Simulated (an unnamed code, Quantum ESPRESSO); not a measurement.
# Sr2SeS (invented, CuAu-ordered zincblende type): band edges in two programs

How far can the band-edge numbers of Sr2SeS (invented, CuAu-ordered zincblende type) be trusted? Compute them twice, with different programs.

Main program and level: Quantum ESPRESSO 7.5 and the unnamed code; DFT LDA, scalar-relativistic, plane waves, GBRV ultrasoft pseudopotentials, in the first sound run; inputs show where later runs differ.

## (1) Set-up

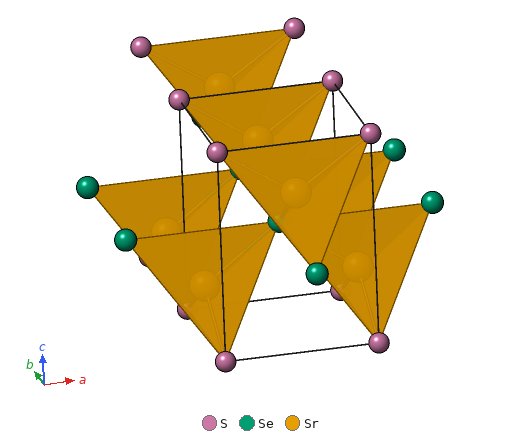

Start, viewed slightly off an axis; sulfur pink, selenium teal, strontium orange. 1×2×1 cells are drawn. Some periodic images of atoms are drawn too.

## (2) Ground state, Quantum ESPRESSO

The self-consistent density of the unstrained cell, on which its band runs build.

File scf.in:

```
 &control
    calculation='scf',
    prefix='x',
    outdir='./tmp',
    pseudo_dir='./pseudo',
    tprnfor=.true.,
    tstress=.true.,
 /
 &system
    ibrav=0,
    nat=4,
    ntyp=3,
    ecutwfc=40.0,
    ecutrho=240.0,
    occupations='fixed',
    nbnd=18,
 /
 &electrons
    conv_thr=1.0d-12,
    mixing_beta=0.7,
    electron_maxstep=100,
 /
ATOMIC_SPECIES
 S      32.0600  S.upf
 Se     78.9710  Se.upf
 Sr     87.6200  Sr.upf
CELL_PARAMETERS angstrom
     4.695997704    0.000000000    0.000000000
     0.000000000    4.695997704    0.000000000
     0.000000000    0.000000000    6.643879119
ATOMIC_POSITIONS crystal
 S      0.000000000   0.000000000   0.000000000
 Se     0.500000000   0.500000000   0.500000000
 Sr     0.000000000   0.500000000   0.237916305
 Sr     0.500000000   0.000000000   0.762083695
K_POINTS automatic
 6 6 4 0 0 0
```

Launch:

```
> OMP_NUM_THREADS=1 mpirun -n 4 pw.x -nk 4 -in scf.in > scf.out
```

What it wrote:

```text
Program PWSCF v.7.5

     This program is part of the open-source Quantum ESPRESSO suite
     for quantum simulation of materials; please cite
         "P. Giannozzi et al., J. Phys.:Condens. Matter 21 395502 (2009);
         "P. Giannozzi et al., J. Phys.:Condens. Matter 29 465901 (2017);
         "P. Giannozzi et al., J. Chem. Phys. 152 154105 (2020);
     in publications or presentations arising from this work. More details at

     Message from routine setup:
     using ibrav=0 with symmetry is DISCOURAGED, use correct ibrav instead

     G-vector sticks info
     --------------------
     sticks:   dense  smooth     PW     G-vecs:    dense   smooth      PW
     Sum        1489     997    293                61997    33807    5495

     Using Slab Decomposition

     bravais-lattice index     =            0
     lattice parameter (alat)  =       8.8741  a.u.
     unit-cell volume          =     988.7217 (a.u.)^3
     number of atoms/cell      =            4
     number of atomic types    =            3
     number of electrons       =        32.00
     number of Kohn-Sham states=           18
     kinetic-energy cutoff     =      40.0000  Ry
     charge density cutoff     =     240.0000  Ry
     scf convergence threshold =      1.0E-12
     mixing beta               =       0.7000
     number of iterations used =            8  plain     mixing
     Exchange-correlation= SLA  PZ   NOGX NOGC
                           (   1   1   0   0   0   0   0)

     celldm(1)=   8.874150  celldm(2)=   0.000000  celldm(3)=   0.000000
     celldm(4)=   0.000000  celldm(5)=   0.000000  celldm(6)=   0.000000

     crystal axes: (cart. coord. in units of alat)
               a(1) = (   1.000000   0.000000   0.000000 )
               a(2) = (   0.000000   1.000000   0.000000 )
               a(3) = (   0.000000   0.000000   1.414796 )

     reciprocal axes: (cart. coord. in units 2 pi/alat)
               b(1) = (  1.000000  0.000000  0.000000 )
               b(2) = (  0.000000  1.000000  0.000000 )
               b(3) = (  0.000000  0.000000  0.706816 )

     PseudoPot. # 1 for S  read from file:
     ./pseudo/S.upf
     Pseudo is Ultrasoft + core correction, Zval =  6.0
     Using radial grid of  907 points,  6 beta functions with:
                l(1) =   0
                l(2) =   0
                l(3) =   1
                l(4) =   1
                l(5) =   2
                l(6) =   2
     Q(r) pseudized with  8 coefficients,  rinner =    1.300   1.300   1.300
                                                       1.300   1.300

     PseudoPot. # 2 for Se read from file:
     ./pseudo/Se.upf
     Pseudo is Ultrasoft + core correction, Zval =  6.0
     Using radial grid of  877 points,  6 beta functions with:
                l(1) =   0
                l(2) =   0
                l(3) =   1
                l(4) =   1
                l(5) =   2
                l(6) =   2
     Q(r) pseudized with  8 coefficients,  rinner =    1.300   1.300   1.300
                                                       1.300   1.300

     PseudoPot. # 3 for Sr read from file:
     ./pseudo/Sr.upf
     Pseudo is Ultrasoft + core correction, Zval = 10.0
     Using radial grid of  883 points,  6 beta functions with:
                l(1) =   0
                l(2) =   0
                l(3) =   1
                l(4) =   1
                l(5) =   2
                l(6) =   2
     Q(r) pseudized with  6 coefficients,  rinner =    1.400   1.400   1.400
                                                       1.400   1.400

     atomic species   valence    mass     pseudopotential
     S                 6.00    32.06000     S ( 1.00)
     Se                6.00    78.97100     Se( 1.00)
     Sr               10.00    87.62000     Sr( 1.00)

      8 Sym. Ops. (no inversion) found

   Cartesian axes

     site n.     atom                  positions (alat units)
         1        S      tau(   1) = (   0.0000000   0.0000000   0.0000000  )
         2        Se     tau(   2) = (   0.5000000   0.5000000   0.7073980  )
         3        Sr     tau(   3) = (   0.0000000   0.5000000   0.3366031  )
         4        Sr     tau(   4) = (   0.5000000   0.0000000   1.0781930  )

     number of k points=    30
                       cart. coord. in units 2pi/alat
        k(    1) = (   0.0000000   0.0000000   0.0000000), wk =   0.0138889
        k(    2) = (   0.0000000   0.0000000   0.1767039), wk =   0.0277778
        k(    3) = (   0.0000000   0.0000000  -0.3534078), wk =   0.0138889
        k(    4) = (   0.0000000   0.1666667   0.0000000), wk =   0.0555556
        k(    5) = (   0.0000000   0.1666667   0.1767039), wk =   0.1111111
        k(    6) = (   0.0000000   0.1666667  -0.3534078), wk =   0.0555556
        k(    7) = (   0.0000000   0.3333333   0.0000000), wk =   0.0555556
        k(    8) = (   0.0000000   0.3333333   0.1767039), wk =   0.1111111
        k(    9) = (   0.0000000   0.3333333  -0.3534078), wk =   0.0555556
        k(   10) = (   0.0000000  -0.5000000   0.0000000), wk =   0.0277778
        k(   11) = (   0.0000000  -0.5000000   0.1767039), wk =   0.0555556
        k(   12) = (   0.0000000  -0.5000000  -0.3534078), wk =   0.0277778
        k(   13) = (   0.1666667   0.1666667   0.0000000), wk =   0.0555556
        k(   14) = (   0.1666667   0.1666667   0.1767039), wk =   0.1111111
        k(   15) = (   0.1666667   0.1666667  -0.3534078), wk =   0.0555556
        k(   16) = (   0.1666667   0.3333333   0.0000000), wk =   0.1111111
[...]
k(   23) = (   0.3333333   0.3333333   0.1767039), wk =   0.1111111
        k(   24) = (   0.3333333   0.3333333  -0.3534078), wk =   0.0555556
        k(   25) = (   0.3333333  -0.5000000   0.0000000), wk =   0.0555556
        k(   26) = (   0.3333333  -0.5000000   0.1767039), wk =   0.1111111
        k(   27) = (   0.3333333  -0.5000000  -0.3534078), wk =   0.0555556
        k(   28) = (  -0.5000000  -0.5000000   0.0000000), wk =   0.0138889
        k(   29) = (  -0.5000000  -0.5000000   0.1767039), wk =   0.0277778
        k(   30) = (  -0.5000000  -0.5000000  -0.3534078), wk =   0.0138889

     Dense  grid:    61997 G-vectors     FFT dimensions: (  45,  45,  64)

     Smooth grid:    33807 G-vectors     FFT dimensions: (  36,  36,  54)

     Check: negative core charge=   -0.000003

     Initial potential from superposition of free atoms

     starting charge      31.9458, renormalised to      32.0000

     negative rho (up, down):  1.281E-01 0.000E+00
     Starting wfcs are   34 randomized atomic wfcs

     per-process dynamical memory:    54.6 Mb

     Self-consistent Calculation

[...]
total energy              =    -208.22891843 Ry
     estimated scf accuracy    <       0.00000039 Ry

     iteration # 10     ecut=    40.00 Ry     beta= 0.70
     Davidson diagonalization with overlap
     ethr =  1.21E-09,  avg # of iterations =  3.7

     negative rho (up, down):  1.322E-01 0.000E+00

     total energy              =    -208.22891856 Ry
     estimated scf accuracy    <          6.5E-09 Ry

     iteration # 11     ecut=    40.00 Ry     beta= 0.70
     Davidson diagonalization with overlap
     ethr =  2.02E-11,  avg # of iterations =  7.5

     negative rho (up, down):  1.322E-01 0.000E+00

     total energy              =    -208.22891858 Ry
     estimated scf accuracy    <          1.7E-09 Ry

     iteration # 12     ecut=    40.00 Ry     beta= 0.70
     Davidson diagonalization with overlap
     ethr =  5.45E-12,  avg # of iterations =  2.6

     negative rho (up, down):  1.322E-01 0.000E+00

     total energy              =    -208.22891858 Ry
     estimated scf accuracy    <          1.9E-11 Ry

     iteration # 13     ecut=    40.00 Ry     beta= 0.70
     Davidson diagonalization with overlap
     ethr =  1.00E-13,  avg # of iterations =  9.9

     negative rho (up, down):  1.322E-01 0.000E+00

     total energy              =    -208.22891858 Ry
     estimated scf accuracy    <          2.7E-11 Ry

     iteration # 14     ecut=    40.00 Ry     beta= 0.70
     Davidson diagonalization with overlap
     ethr =  1.00E-13,  avg # of iterations =  2.4

     negative rho (up, down):  1.322E-01 0.000E+00

     total energy              =    -208.22891858 Ry
     estimated scf accuracy    <          2.6E-12 Ry

     iteration # 15     ecut=    40.00 Ry     beta= 0.70
     Davidson diagonalization with overlap
     ethr =  1.00E-13,  avg # of iterations =  1.0

     negative rho (up, down):  1.322E-01 0.000E+00

     End of self-consistent calculation

          k = 0.0000 0.0000 0.0000 (  4185 PWs)   bands (ev):

   -30.2651 -30.2568 -12.5615 -12.3903 -12.3903 -12.3351 -12.3295 -12.3295
    -7.4412  -6.8504   1.4895   2.3332   2.3332   2.3953   2.8832   2.8832
     5.4793   6.2517

          k = 0.0000 0.0000 0.1767 (  4209 PWs)   bands (ev):

   -30.2640 -30.2579 -12.5311 -12.3848 -12.3848 -12.3709 -12.3350 -12.3350
    -7.3794  -6.9040   1.5425   2.1390   2.3688   2.3688   2.8271   2.8271
     6.0715   6.4229

          k = 0.0000 0.0000-0.3534 (  4170 PWs)   bands (ev):

   -30.2621 -30.2598 -12.4613 -12.4460 -12.3777 -12.3777 -12.3421 -12.3421
    -7.2980  -6.9772   1.7164   1.7929   2.4152   2.4152   2.7607   2.7607
     6.8200   6.8952

          k = 0.0000 0.1667 0.0000 (  4210 PWs)   bands (ev):

   -30.2641 -30.2569 -12.5519 -12.4065 -12.3863 -12.3635 -12.3407 -12.3311
    -7.3818  -6.8432   1.6324   2.1443   2.3564   2.4346   2.6801   2.8664
     5.9392   6.3997

          k = 0.0000 0.1667 0.1767 (  4218 PWs)   bands (ev):

   -30.2631 -30.2579 -12.5306 -12.4148 -12.3820 -12.3818 -12.3389 -12.3357
    -7.3331  -6.8868   1.6603   2.0161   2.3810   2.4175   2.6653   2.8187
     6.3746   6.6841

          k = 0.0000 0.1667-0.3534 (  4200 PWs)   bands (ev):

   -30.2615 -30.2595 -12.4766 -12.4733 -12.3762 -12.3712 -12.3486 -12.3413
    -7.2719  -6.9427   1.7646   1.8093   2.4120   2.4162   2.6481   2.7650
     7.0737   7.1240

          k = 0.0000 0.3333 0.0000 (  4230 PWs)   bands (ev):

   -30.2616 -30.2574 -12.5334 -12.4512 -12.4091 -12.3773 -12.3592 -12.3356
    -7.2582  -6.8369   1.8741   1.9900   2.2858   2.4030   2.4714   2.8336
     6.5294   7.2037

          k = 0.0000 0.3333 0.1767 (  4225 PWs)   bands (ev):

   -30.2610 -30.2580 -12.5354 -12.4791 -12.3896 -12.3754 -12.3489 -12.3375
    -7.2406  -6.8554   1.8020   1.8975   2.4016   2.4035   2.5298   2.8034
     6.8600   7.3771

          k = 0.0000 0.3333-0.3534 (  4208 PWs)   bands (ev):

[...]
7.4247   7.7391

          k = 0.0000-0.5000 0.0000 (  4238 PWs)   bands (ev):

[...]
7.0649   7.5139

          k = 0.0000-0.5000 0.1767 (  4220 PWs)   bands (ev):

[...]
7.2929   7.7056

          k = 0.0000-0.5000-0.3534 (  4240 PWs)   bands (ev):

[...]
7.6862   7.8986

          k = 0.1667 0.1667 0.0000 (  4223 PWs)   bands (ev):

[...]
6.1618   6.6362

          k = 0.1667 0.1667 0.1767 (  4219 PWs)   bands (ev):

[...]
k = 0.1667 0.1667-0.3534 (  4204 PWs)   bands (ev):

[...]
k = 0.1667 0.3333 0.0000 (  4234 PWs)   bands (ev):

[...]
k = 0.1667 0.3333 0.1767 (  4227 PWs)   bands (ev):

[...]
k = 0.1667 0.3333-0.3534 (  4220 PWs)   bands (ev):

[...]
k = 0.1667-0.5000 0.0000 (  4226 PWs)   bands (ev):

[...]
k = 0.1667-0.5000 0.1767 (  4214 PWs)   bands (ev):

[...]
k = 0.1667-0.5000-0.3534 (  4236 PWs)   bands (ev):

[...]
k = 0.3333 0.3333 0.0000 (  4234 PWs)   bands (ev):

[...]
k = 0.3333 0.3333 0.1767 (  4225 PWs)   bands (ev):

[...]
6.4355   6.7793

          k = 0.3333 0.3333-0.3534 (  4234 PWs)   bands (ev):

[...]
6.7219   7.0057

          k = 0.3333-0.5000 0.0000 (  4234 PWs)   bands (ev):

[...]
6.2311   6.4428

          k = 0.3333-0.5000 0.1767 (  4240 PWs)   bands (ev):

[...]
6.3568   6.5814

          k = 0.3333-0.5000-0.3534 (  4228 PWs)   bands (ev):

   -30.2575 -30.2575 -12.5359 -12.5335 -12.4270 -12.3881 -12.3768 -12.3641
    -7.1128  -6.7375   1.9103   2.0326   2.1473   2.3416   2.6987   2.7768
     6.4945   6.7397

          k =-0.5000-0.5000 0.0000 (  4200 PWs)   bands (ev):

   -30.2570 -30.2570 -12.5689 -12.5558 -12.4023 -12.3847 -12.3847 -12.3642
    -7.0870  -6.7042   1.4863   1.4863   2.7635   2.8185   2.8185   2.8586
     6.1230   6.3019

          k =-0.5000-0.5000 0.1767 (  4256 PWs)   bands (ev):

   -30.2570 -30.2570 -12.5554 -12.5481 -12.4166 -12.3851 -12.3851 -12.3723
    -7.0864  -6.7038   1.6484   1.6484   2.6011   2.6011   2.7559   2.8554
     6.1735   6.3639

          k =-0.5000-0.5000-0.3534 (  4296 PWs)   bands (ev):

   -30.2570 -30.2570 -12.5397 -12.5383 -12.4344 -12.3855 -12.3855 -12.3813
    -7.0859  -6.7035   1.9734   1.9734   2.2221   2.2221   2.7485   2.8521
     6.2258   6.4282

     highest occupied, lowest unoccupied level (ev):     2.8832    5.4793

!    total energy              =    -208.22891858 Ry
     estimated scf accuracy    <          4.8E-13 Ry

     The total energy is the sum of the following terms:
     one-electron contribution =     -55.98442192 Ry
     hartree contribution      =      36.62842720 Ry
     xc contribution           =     -74.28588402 Ry
     ewald contribution        =    -114.58703984 Ry

     convergence has been achieved in  15 iterations

     negative rho (up, down):  1.322E-01 0.000E+00

     Forces acting on atoms (cartesian axes, Ry/au):

     atom    1 type  1   force =     0.00000000    0.00000000    0.00000000
     atom    2 type  2   force =     0.00000000    0.00000000    0.00000000
     atom    3 type  3   force =     0.00000000    0.00000000   -0.00000427
     atom    4 type  3   force =     0.00000000    0.00000000    0.00000427

     Total force =     0.000006     Total SCF correction =     0.000000

     Computing stress (Cartesian axis) and pressure

     negative rho (up, down):  1.322E-01 0.000E+00
          total   stress  (Ry/bohr**3)                   (kbar)     P=       -0.15
  -0.00000074  -0.00000000   0.00000000           -0.11       -0.00        0.00
  -0.00000000  -0.00000074   0.00000000           -0.00       -0.11        0.00
   0.00000000   0.00000000  -0.00000164            0.00        0.00       -0.24

     Writing all to output data dir ./tmp/x.save/ :
     XML data file, charge density, pseudopotentials, collected wavefunctions

   JOB DONE.
```

Wall time 28 s (4 MPI ranks of Arm Neoverse V1, shared host); peak memory 0.14 GiB; 1.9 min of CPU time.

This step gave:

```yaml
free_energy: -2833.0988 eV
energy_per_atom: -708.2747 eV
volume_per_atom: 36.63 Å³
pressure: -0.01533 GPa
gap_on_the_ground_state_mesh: 2.596 eV
```

At this level the gap is 2.60 eV on the k-mesh of the self-consistent run, which can miss the band edges.

[end of part 1 of 5]

[Launcher and loader lines and one remark on files are left out of these logs.]

[Logs are printed without paths, hosts, clocks, repeated set-up lines and the standing remarks that a program may print on its own settings, such as how far it seeks lower states.]

[Hosts, paths, dates, database ids (printed as entryN), source tags and the programs' standing remarks are cut or masked in the printed files.]
